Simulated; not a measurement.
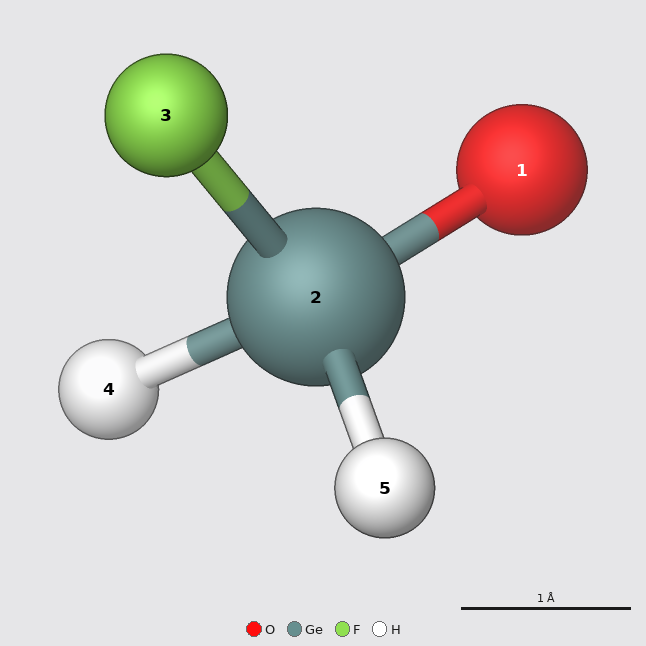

The view is orthographic, and the bar gives the scale. State: charge −1, singlet. The geometry was computed by an optimisation with PBE0-D4/def2-TZVPD. No frequency run is at hand to confirm it as a minimum.

Write Cartesian coordinates in Å in the frame of the picture: x to the right, y up, z towards the viewer, origin at the mean of the atomic positions.

```xyz
5
FGeH2O
O    1.32   0.73  -0.95
Ge   0.10  -0.03  -0.10
F   -0.79   1.05   1.05
H   -1.13  -0.58  -0.91
H    0.51  -1.17   0.92
```

Timing: the PBE0-D4/def2-TZVPD run behind this (5 atoms in its input) took 19 s of wall time on 2 threads of Intel Xeon Platinum 8259CL. The host was shared, and the program was a development build.
